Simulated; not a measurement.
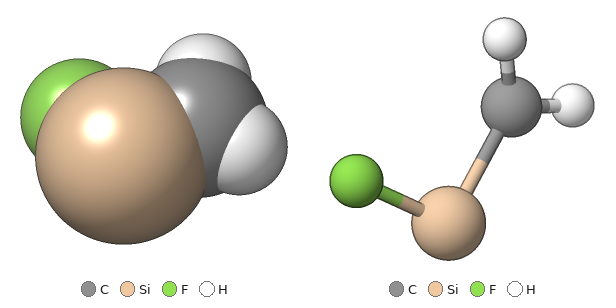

Two views of one molecule.

State: neutral, doublet. The geometry was computed by an optimisation with PBE0-D4/def2-TZVP. No frequency run is at hand to confirm it as a minimum.

What is the molecular formula?

Answer. CH₂FSi, 5 atoms: 1 carbon, 2 hydrogen, 1 fluorine and 1 silicon.

How many atoms are distinct by symmetry?

Answer. 5: 1 C, 1 Si, 1 F, 1 H, 1 H.

More results for the same structure follow; atom numbers are the same in all pictures, views and colours differ.

## Shape

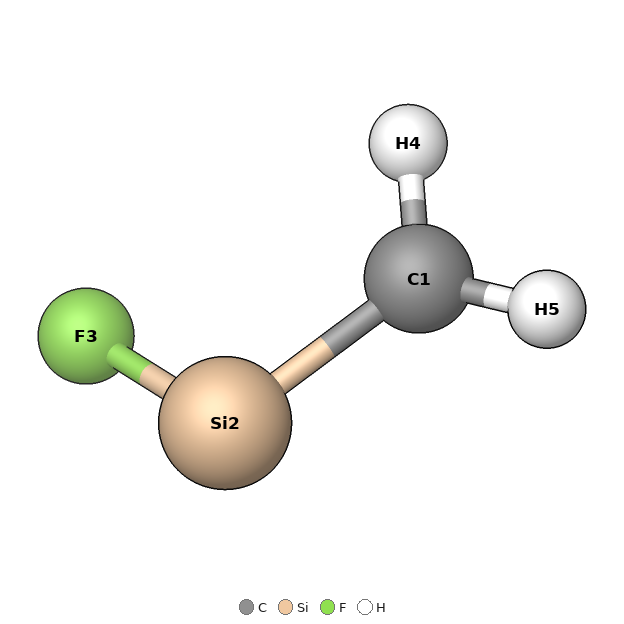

No frequency run is at hand to confirm it as a minimum.

How are the neighbours of atom 1 arranged?

Answer. C1 has 3 neighbours (Si2 at 1.85, H4 at 1.09, H5 at 1.09 Å); the arrangement is trigonal planar.

How are the neighbours of atom 2 arranged?

Answer. Si2 has 2 neighbours (C1 at 1.85, F3 at 1.62 Å); the arrangement is bent.

## Electronic properties

No frequency run is at hand to confirm it as a minimum. Method: UKS PBE0-D4/def2-TZVPP.

What is the ⟨S²⟩ of the determinant?

Answer. 0.791.

What is the HOMO energy (Kohn–Sham orbital)?

Answer. −6.80 eV.

## Charges

The questions are on Mulliken charges. No frequency run is at hand to confirm it as a minimum. Level of theory: UKS PBE0-D4/def2-TZVP.

List the Mulliken charges.

| atom | value (e) |
| --- | --- |
| C1 | −0.36 |
| Si2 | 0.36 |
| F3 | −0.30 |
| H4 | 0.15 |
| H5 | 0.14 |

## Dipole moment

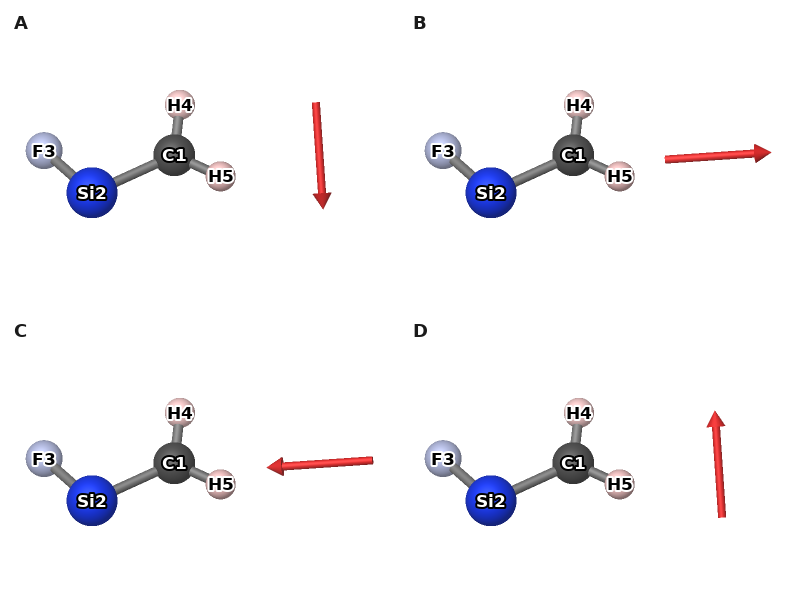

The same molecule four times, each with an arrow. No frequency run is at hand to confirm it as a minimum. Properties computed with UKS PBE0-D4/def2-TZVP.

Which arrow points along the dipole moment, from the negative to the positive end?

Answer. B. The dipole moment is 1.80 D; it points from the side of F3 to the side of H5 (the outermost atoms at the two ends).

Mulliken values depend strongly on the basis set and can even reverse the polarity of a bond.

Wall-clock times with 5 atoms in the input: PBE0-D4/def2-TZVPP, 3 s; PBE0-D4/def2-TZVP, 23 s. They ran on 2 threads of Arm Neoverse V2. Launch command: `dft run in.yaml --threads 2 --pin off --events-out ev --progress --plain --max-ram 4352MiB`. This isn't a like-for-like benchmark. The hosts were shared, so the times are rough. The program was a development build.
